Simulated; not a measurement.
# Random alloy of the diamond Si-Ge line, x = 0.25 (64 atoms), relaxed: mesh and functional compared

Which bonds does the relaxation leave, and how do the Kohn-Sham gap, forces and pressure change with k-mesh and functional?

Calculated with an electronic-structure code: Kohn-Sham DFT, PBE, PAW (set soft_2), plane waves; cutoff 420 eV, Γ point, fermi-dirac smearing of 0.025 eV.

**The cell**

The cell holds 64 atoms: 48 Si and 16 Ge. Cell: a = 11.084 Å, b = 11.084 Å, c = 11.084 Å, α = 90.0°, β = 90.0°, γ = 90.0°. It derives from Si (diamond Si-Ge) and Ge, repeated 2×2×2. Diamond Si-Ge: 64 atoms, 16 of 64 Si sites given to Ge at random, cell and internal coordinates interpolated linearly between the end members (Vegard's rule); not relaxed, displaced by a Gaussian of 0.02 Å. Lattice constants are starting values near those of PBE.

Cell and atoms were relaxed with PBE. The walk converged after 4 steps by the program's count, with a largest force component of 0.00202 eV/Å; it began at an r.m.s. force component of 0.36 eV/Å. The edges went from 11.084, 11.084, 11.084 to 11.092, 11.092, 11.094 Å, and the volume from 21.274 to 21.327 Å³ an atom (+0.2 %).

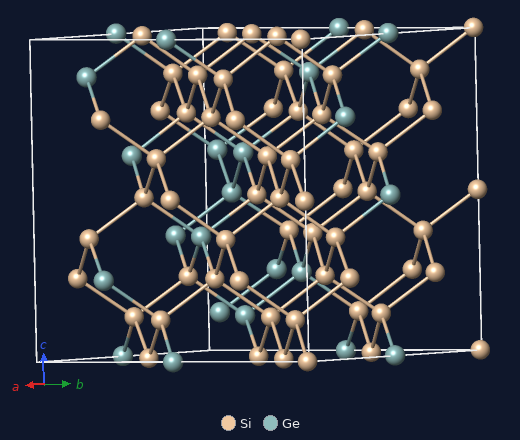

The relaxed cell. Bonds to atoms that aren't drawn are left out. Some periodic images of atoms are drawn too.

The input of the reference single point:

```yaml
crystal:
  lattice:
    - [11.09234, 0.00048, -0.00028]
    - [0.00048, 11.09199, -0.0007]
    - [-0.00028, -0.0007, 11.09363]
  atoms:
    - { symbol: Si, position: [2.0e-05, 0.9951, 0.00026] }
    - { symbol: Ge, position: [0.12663, 0.12181, 0.12301] }
    - { symbol: Ge, position: [0.99663, 0.25081, 0.25185] }
    - { symbol: Si, position: [0.121, 0.37884, 0.37709] }
    [... 58 atom lines left out ...]
    - { symbol: Si, position: [0.75122, 0.74806, 0.49875] }
    - { symbol: Si, position: [0.87709, 0.87044, 0.62209] }
kpoints:
  mp_grid: { grid: [1, 1, 1] }
hamiltonian:
  xc: pbe
scf:
  occupations: { method: fermi_dirac, width: 0.025 }
output:
  forces: true
  stress: true
  populations: true
  dos:
    method: { smearing: { sigma: 0.08 } }
    de: 0.05
    projected: { site_lists: { Ge: [Ge], Si: [Si] } }
  eigenvalues: true
  write_density: true
  write_potential: true
  volumetric_format: npy
```

**Bonds after relaxation**

Bonds by pair of elements; cutoffs follow the first minimum of g(r), held within bounds set by covalent radii, and pairs that aren't listed don't count as bonded:

```
pair A-B  cutoff (Å)  bonds  mean length (Å)  spread (Å)  shortest (Å)  B about A  A about B
   Si-Si        2.77     73             2.38       0.008          2.36       3.04       3.04
   Si-Ge        2.83     46             2.42       0.007          2.40      0.958       2.88
   Ge-Ge        2.88      9             2.47       0.011          2.46       1.12       1.12
```

How many atoms have how many bonded neighbours:

```
element  mean   4
     Ge     4  16
     Si     4  48
```

**Levels of theory**

Single points at the relaxed geometry:

```
functional  k-mesh  Kohn-Sham gap (eV)  pressure (GPa)  r.m.s. force component (eV/Å)  SCF cycles     time
       PBE   1×1×1               0.619            0.00                          0.001           8     16 s
       PBE   2×2×2               0.585           -0.55                          0.011           8  2.4 min
     HSE06   1×1×1               1.240           -1.85                          0.026          22  3.8 min
    r2SCAN   1×1×1               0.820           -1.82                          0.034           8     43 s
    PBEsol   1×1×1               0.509           -2.09                          0.023           7     14 s
```

The gap is that between the highest filled and lowest empty Kohn-Sham level on the run's k-points. Cutoffs: 420 eV for PBE, HSE06 and PBEsol; 500 eV for r2SCAN. Times come from shared hosts and are rough.

**Findings**

The Kohn-Sham gap is 0.62 eV with PBE on the 1×1×1 mesh and 0.58 eV on 2×2×2. On the 1×1×1 mesh HSE06 changes the gap by +0.62 eV against PBE. Carrying that shift over to the 2×2×2 mesh gives 0.58 + 0.62 = 1.21 eV, an estimate that takes the shift to be alike at all k-points. On the reference's mesh the gap changes with r2SCAN by +0.20 eV and PBEsol by -0.11 eV. Against the reference the pressure changes with HSE06 by -1.8 GPa, r2SCAN by -1.8 GPa and PBEsol by -2.1 GPa; a negative change means a smaller volume than PBE would take. The denser mesh moves the energy by -107.3 meV/atom and the pressure by -0.55 GPa, so the reference mesh, on which the relaxation ran, isn't converged.

Limits: All single points share the geometry relaxed with PBE. One random arrangement of the atoms on their sites. In some runs the program notes that it cut back its work space to fit the memory limit, the exchange threshold is loose for the stress and the SCF threshold is loose for the stress. Spin–orbit coupling is left out; it splits the top valence bands of compounds with Ge, As, Se, Sb or Te and narrows their gaps.

Measured cost of this study's runs, whether or not they are used above (Si3Ge, 64 atoms), all on 4 threads of Arm Neoverse V1, shared host:

| run | level | k-mesh | cutoff | wall time |
| --- | --- | --- | --- | --- |
| SCF | PBE | 1×1×1 | 420 eV | 8.8 s |
| cell relaxation | PBE | 1×1×1 | 420 eV | 43 s |
| SCF and DOS | PBE | 1×1×1 | 420 eV | 16 s |
| SCF and DOS | PBE | 2×2×2 | 420 eV | 2.4 min |
| SCF and DOS | HSE06 | 1×1×1 | 420 eV | 3.8 min |
| SCF and DOS | r2SCAN | 1×1×1 | 500 eV | 43 s |
| SCF and DOS | PBEsol | 1×1×1 | 420 eV | 14 s |

[Logs are printed without paths, hosts, clocks, repeated set-up lines and the standing remarks that a program may print on its own settings, such as how far it seeks lower states.]

[Hosts, paths, dates, database ids (printed as entryN), source tags and the programs' standing remarks are cut or masked in the printed files.]
